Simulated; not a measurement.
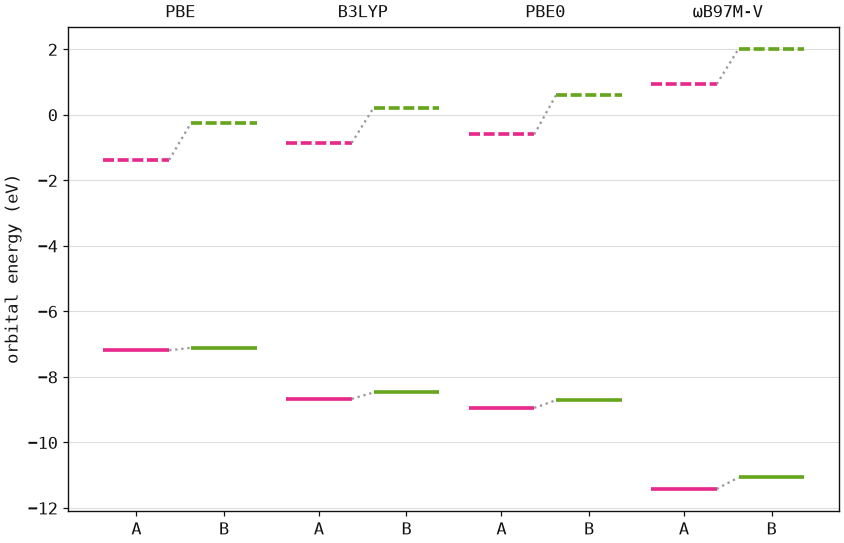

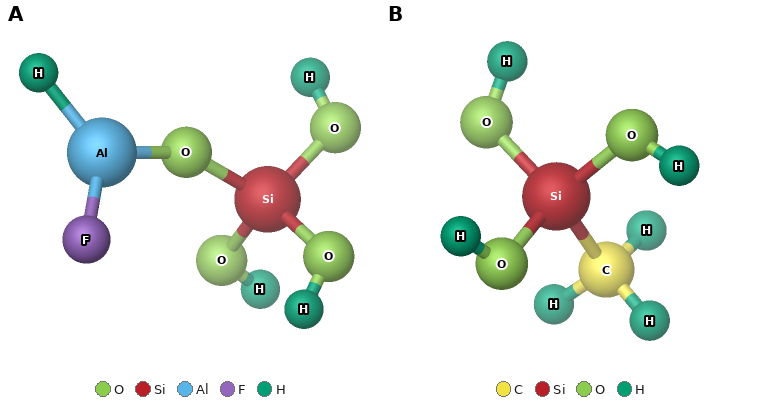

One change: A, AlSiH₄O₄F (SMILES O[Si](O)(O)[O][AlH][F]), becomes B, CH₆O₃Si (SMILES C[Si](O)(O)O). AlHOF (bound through O) on Si is replaced by CH₃. HOMO (solid) and LUMO (dashed) computed in def2-TZVPP at PBE0-D4/def2-TZVP geometries, both minima by their frequencies, gas phase. Empty levels above zero depend strongly on the basis.

Q: What does the change do to HOMO and LUMO?

A: PBE: the HOMO rises by 0.08 eV, the LUMO rises by 1.13 eV, and the separation goes from 5.82 to 6.86 eV. B3LYP: the HOMO rises by 0.19 eV, the LUMO rises by 1.07 eV, and the separation goes from 7.81 to 8.69 eV. PBE0: the HOMO rises by 0.24 eV, the LUMO rises by 1.21 eV, and the separation goes from 8.35 to 9.32 eV. ωB97M-V: the HOMO rises by 0.35 eV, the LUMO rises by 1.07 eV, and the separation goes from 12.36 to 13.08 eV.

Q: Do the functionals agree on the effect?

A: They agree on the direction for both levels; the HOMO shift lies between 0.08 and 0.35 eV and the LUMO shift between 1.07 and 1.21 eV, while the separations themselves differ by up to 6.5 eV between functionals.

Caveats: one conformer of each flexible molecule.
